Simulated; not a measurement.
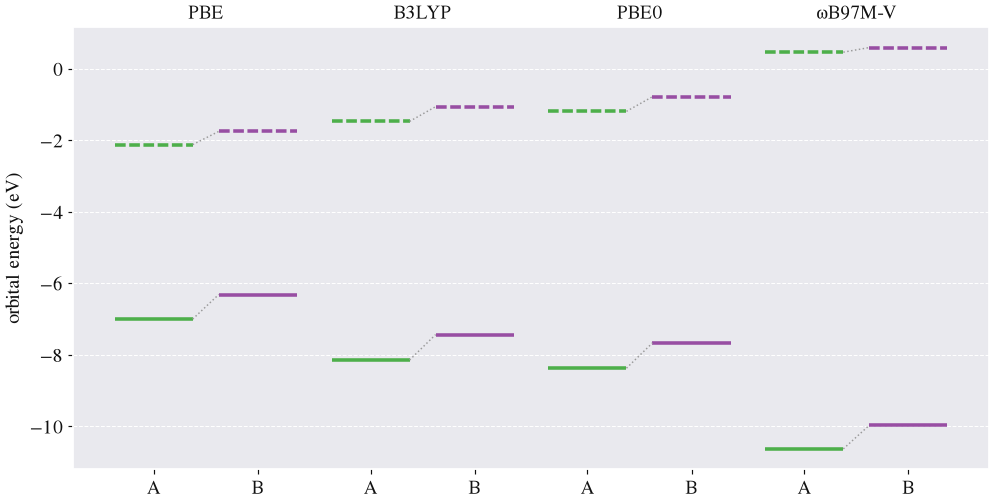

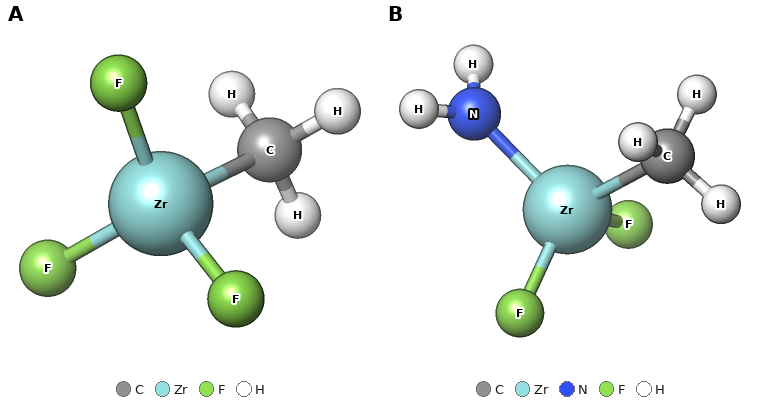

One change: A, CH₃F₃Zr (SMILES [CH3][Zr]([F])([F])[F]), becomes B, CH₅F₂NZr (SMILES [CH3][Zr]([NH2])([F])[F]). F on Zr is replaced by NH₂. HOMO (solid) and LUMO (dashed) computed in def2-TZVPP at PBE0-D4/def2-TZVP geometries, both minima by their frequencies, gas phase. Empty levels above zero depend strongly on the basis.

What does the change do to HOMO and LUMO?

PBE: the HOMO rises by 0.69 eV, the LUMO rises by 0.37 eV, and the separation goes from 4.88 to 4.56 eV. B3LYP: the HOMO rises by 0.71 eV, the LUMO rises by 0.41 eV, and the separation goes from 6.67 to 6.37 eV. PBE0: the HOMO rises by 0.71 eV, the LUMO rises by 0.41 eV, and the separation goes from 7.18 to 6.88 eV. ωB97M-V: the HOMO rises by 0.66 eV, the LUMO rises by 0.13 eV, and the separation goes from 11.09 to 10.56 eV.

Do the functionals agree on the effect?

They agree on the direction for both levels; the HOMO shift lies between 0.66 and 0.71 eV and the LUMO shift between 0.13 and 0.41 eV, while the separations themselves differ by up to 6.2 eV between functionals.

Note: core potentials past krypton.
